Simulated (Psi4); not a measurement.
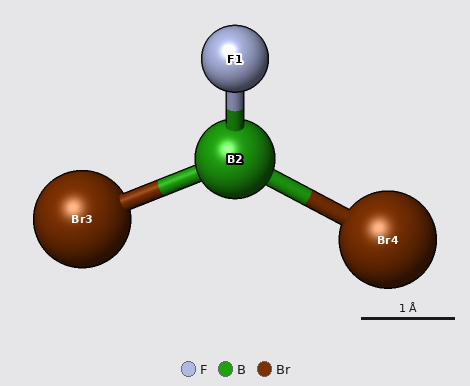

*The structure as given in the input (ball-and-stick view, seen at a tilt; atoms are numbered from 1 in the order of the input).*

Bond lengths as drawn: B–Br 1.90 Å and B–F 1.31 Å.

Single-point calculation, with input and output: BBr2F

- system: BBr2F
- method: wB97M-V/def2-TZVPP, RKS (Psi4 1.11)

The geometry was optimised with PBE0/def2-TZVP.

**Input (input.inp)**
```
memory 3.3 GB

molecule system {
  F
  B 1 1.307527
  Br 2 1.900752 1 119.11407
  Br 2 1.900766 1 119.11144 3 -179.99113
  symmetry c1
}

set globals {
  basis                def2-TZVPP
  scf_type             df
  dft_radial_points    99
  dft_spherical_points 590
  dft_vv10_postscf     true
}

energy_value, wavefunction = energy('wb97m-v', return_wfn=True)
```

Run on 2 threads of Intel Xeon @ 2.50GHz (Skylake/Cascade Lake), 189 GiB of memory available, shared host.

Launched with:
```bash
psi4 -i input.inp -o input.out -n 2
```

**The program's output**
```
Psi4 1.11 release

   => Loading Basis Set <=

    Name: DEF2-TZVPP
    Role: ORBITAL
    Keyword: BASIS

         ---------------------------------------------------------
                                   SCF
                              RKS Reference
                        2 Threads,   3147 MiB Core
         ---------------------------------------------------------

  ==> Geometry <==

    Molecular point group: c1
    Full point group: C1

    Geometry (in Angstrom), charge = 0, multiplicity = 1:

       Center              X                  Y                   Z               Mass
    ------------   -----------------  -----------------  -----------------  -----------------
         F            0.000108008843    -0.000022964353    -1.952330164226    18.998403162730
         B            0.000108008843    -0.000022964353    -0.644803164226    11.009305360000
         BR           0.000108008843    -1.660620211136     0.280007599921    78.918337600000
         BR          -0.000149077851     1.660628943043     0.279938185085    78.918337600000

  Running in c1 symmetry.

  Rotational constants: A =      0.18864  B =      0.03873  C =      0.03213 [cm^-1]
  Rotational constants: A =   5655.31590  B =   1161.09124  C =    963.31361 [MHz]
  Nuclear repulsion =  430.658483429254375

  Charge       = 0
  Multiplicity = 1
  Electrons    = 84
  Nalpha       = 42
  Nbeta        = 42

  ==> Algorithm <==

  SCF Algorithm Type is DF.
  DIIS enabled.
  MOM disabled.
  Fractional occupation disabled.
  Guess Type is SAD.
  Energy threshold   = 1.00e-06
  Density threshold  = 1.00e-06
  Integral threshold = 1.00e-12

  ==> Primary Basis <==

  Basis Set: DEF2-TZVPP
    Blend: DEF2-TZVPP
    Number of shells: 54
    Number of basis functions: 158
    Number of Cartesian functions: 182
    Spherical Harmonics?: true
    Max angular momentum: 3

  ==> DFT Potential <==

   => LibXC <=

    Version 7.1.2

   => Composite Functional: WB97M-V <=

    wB97M-V Hyb-GGA Exchange-Correlation Functional

    Deriv               =              1
    GGA                 =           TRUE
    Meta                =           TRUE

    Exchange Hybrid     =           TRUE
    MP2 Hybrid          =          FALSE

   => Exchange-Correlation Functionals <=

    1.0000   wB97M-V exchange-correlation functional

   => Exact (HF) Exchange <=

    0.8500            HF,LR [omega = 0.3000]
    0.1500               HF

   => LibXC Density Thresholds  <==

    XC_HYB_MGGA_XC_WB97M_V:  1.00E-13

   => VV10 Non-Local Parameters <=

    VV10 B              =     6.0000E+00
    VV10 C              =     1.0000E-02

   => Molecular Quadrature <=

    Radial Scheme          =       TREUTLER
    Pruning Scheme         =           NONE
    Nuclear Scheme         =       TREUTLER

    Blocking Scheme        =         OCTREE
    BS radius alpha        =              1
    Pruning alpha          =              1
    Radial Points          =             99
    Spherical Points       =            590
    Total Points           =         220489
    Total Blocks           =           1703
    Max Points             =            256
    Max Functions          =            145
    Weights Tolerance      =       1.00E-15

   => Loading Basis Set <=

    Name: (DEF2-TZVPP AUX)
    Role: JKFIT
    Keyword: DF_BASIS_SCF

  ==> Integral Setup <==

  DFHelper Memory: AOs need 0.371 GiB; user supplied 0.514 GiB.
  SCF_SUBTYPE=INCORE selected. In-core MEM_DF algorithm will be used.
  Using in-core AOs.

  ==> MemDFJK: Density-Fitted J/K Matrices <==

    J tasked:                   Yes
    K tasked:                   Yes
    wK tasked:                  Yes
    Omega:                3.000E-01
    Memory [MiB]:               526
    Algorithm:                 Core
    Schwarz Cutoff:           1E-12
    Mask sparsity (%):       5.3357
    Fitting Condition:        1E-10

   => Auxiliary Basis Set <=

  Basis Set: (DEF2-TZVPP AUX)
    Blend: DEF2-UNIVERSAL-JKFIT
    Number of shells: 170
    Number of basis functions: 684
    Number of Cartesian functions: 924
    Spherical Harmonics?: true
    Max angular momentum: 5

  Cached 100.0% of DFT collocation blocks in 1.791 [GiB].

  Minimum eigenvalue in the overlap matrix is 7.8426692611E-04.
  Reciprocal condition number of the overlap matrix is 1.4507500131E-04.
    Using symmetric orthogonalization.

  ==> Pre-Iterations <==

  SCF Guess: Superposition of Atomic Densities via on-the-fly atomic UHF (no occupation information).

   -------------------------
    Irrep   Nso     Nmo
   -------------------------
     A        158     158
   -------------------------
    Total     158     158
   -------------------------

  VV10: post-SCF option active

  ==> Iterations <==

                           Total Energy        Delta E     RMS |[F,P]|

   @DF-RKS iter SAD: -5269.97893111135818   -5.26998e+03   0.00000e+00
   @DF-RKS iter   1: -5272.63923564001107   -2.66030e+00   1.28919e-02 DIIS/ADIIS
   @DF-RKS iter   2: -5272.84398351732852   -2.04748e-01   1.05913e-02 DIIS/ADIIS
   @DF-RKS iter   3: -5273.21756774220921   -3.73584e-01   5.30994e-04 DIIS/ADIIS
   @DF-RKS iter   4: -5273.22024152778704   -2.67379e-03   2.21651e-04 DIIS/ADIIS
   @DF-RKS iter   5: -5273.22069513323640   -4.53605e-04   3.97628e-05 DIIS
   @DF-RKS iter   6: -5273.22071386629887   -1.87331e-05   1.30167e-05 DIIS
   @DF-RKS iter   7: -5273.22071826376578   -4.39747e-06   2.56796e-06 DIIS
   @DF-RKS iter   8: -5273.22071849701206   -2.33246e-07   6.10805e-07 DIIS
  Energy and wave function converged.

  ==> Computing Non-Self-Consistent VV10 Energy Correction <==

  ==> Post-Iterations <==

   Electrons on quadrature grid:
      Ntotal   =   83.9999984795 ; deviation = -1.520e-06

    Orbital Energies [Eh]
    ---------------------

    Doubly Occupied:

       1A   -483.527425     2A   -483.527422     3A    -62.833101
       4A    -62.833097     5A    -56.519408     6A    -56.519401
       7A    -56.517746     8A    -56.517742     9A    -56.517157
      10A    -56.517150    11A    -24.953208    12A     -8.916631
      13A     -8.916626    14A     -7.064386    15A     -6.700068
      16A     -6.700064    17A     -6.693955    18A     -6.693951
      19A     -6.691975    20A     -6.691970    21A     -2.781870
      22A     -2.781856    23A     -2.780145    24A     -2.780132
      25A     -2.778625    26A     -2.778615    27A     -2.773744
      28A     -2.773733    29A     -2.773649    30A     -2.773639
      31A     -1.395868    32A     -0.946818    33A     -0.918698
      34A     -0.708011    35A     -0.625247    36A     -0.618167
      37A     -0.575450    38A     -0.474391    39A     -0.449507
      40A     -0.436110    41A     -0.414274    42A     -0.400306

    Virtual:

      43A      0.026592    44A      0.072507    45A      0.106384
      46A      0.153181    47A      0.153406    48A      0.164491
      49A      0.175546    50A      0.248315    51A      0.271506
      52A      0.305219    53A      0.308525    54A      0.318951
      55A      0.324548    56A      0.343734    57A      0.350425
      58A      0.355426    59A      0.389283    60A      0.392355
      61A      0.433241    62A      0.506979    63A      0.509963
      64A      0.552335    65A      0.584471    66A      0.601866
      67A      0.615536    68A      0.716813    69A      0.726155
      70A      0.728166    71A      0.734104    72A      0.772219
      73A      0.789337    74A      0.861685    75A      0.934082
      76A      0.977144    77A      1.000231    78A      1.027643
      79A      1.058157    80A      1.192984    81A      1.270079
      82A      1.292285    83A      1.334918    84A      1.348804
      85A      1.387458    86A      1.389559    87A      1.406359
      88A      1.420155    89A      1.423029    90A      1.434363
      91A      1.437377    92A      1.556896    93A      1.571673
      94A      1.589496    95A      1.599133    96A      1.602335
      97A      1.606752    98A      1.644191    99A      1.674930
     100A      1.693507   101A      1.699272   102A      1.708441
     103A      1.712520   104A      1.733339   105A      1.764833
     106A      1.797242   107A      1.821259   108A      1.831274
     109A      1.854781   110A      1.878984   111A      1.932767
     112A      1.986032   113A      2.028256   114A      2.048845
     115A      2.153382   116A      2.224808   117A      2.273010
     118A      2.284277   119A      2.437841   120A      2.454688
     121A      2.558052   122A      2.602988   123A      2.667781
     124A      2.778408   125A      2.817774   126A      2.861079
     127A      2.871603   128A      3.069512   129A      3.568591
     130A      3.741521   131A      4.010756   132A      4.074334
     133A      4.089558   134A      4.094266   135A      4.102976
     136A      4.181842   137A      4.191885   138A      4.201600
     139A      4.330700   140A      4.375417   141A      4.386252
     142A      4.413598   143A      6.956174   144A      6.956320
     145A      7.061946   146A      7.085474   147A      7.169496
     148A      7.253416   149A      7.322417   150A      7.621792
     151A      7.665601   152A      8.457358   153A      8.519890
     154A      8.855135   155A      8.943731   156A      9.005802
     157A     14.569790   158A     57.623230

    Final Occupation by Irrep:
              A
    DOCC [    42 ]
    NA   [    42 ]
    NB   [    42 ]

  @DF-RKS Final Energy: -5272.87186559289330

   => Energetics <=

    Nuclear Repulsion Energy =            430.6584834292543746
    One-Electron Energy =               -8195.6837905888187379
    Two-Electron Energy =                2648.4886388350209927
    DFT Exchange-Correlation Energy =    -156.6841724237922335
    Empirical Dispersion Energy =           0.0000000000000000
    VV10 Nonlocal Energy =                  0.3489751554424114
    Total Energy =                      -5272.8718655928923909

Computation Completed

Properties will be evaluated at   0.000000,   0.000000,   0.000000 [a0]

Properties computed using the SCF density matrix

 Multipole Moments:

 ------------------------------------------------------------------------------------
     Multipole            Electronic (a.u.)      Nuclear  (a.u.)        Total (a.u.)
 ------------------------------------------------------------------------------------

 L = 1.  Multiply by 2.5417464519 to convert [e a0] to [Debye]
 Dipole X            :         -0.0001023            0.0001412            0.0000388
 Dipole Y            :         -0.0000212           -0.0000300           -0.0000512
 Dipole Z            :          2.3690224           -2.2617845            0.1072379
 Magnitude           :                                                    0.1072379

 ------------------------------------------------------------------------------------

	total time  =        103 seconds =       1.72 minutes

    Psi4 run time: 0:01:43.93
```

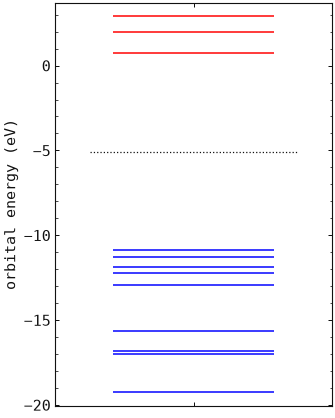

*Orbital energies near the frontier; the dotted line parts filled from empty levels, and levels within 0.02 eV of each other stand side by side.*

Highest filled −10.89 eV, lowest empty 0.72 eV, 11.61 eV apart.

**Key numbers**

| quantity | value |
| --- | --- |
| outcome | converged |
| total energy | −5272.871866 hartree |
| basis functions | 158 |
| HOMO | −10.89 eV |
| LUMO | 0.72 eV |
| dipole moment | 0.27 D |
| wall time | 1.8 min (CPU time 3.3 min) |
| peak memory | 2.5 GiB |
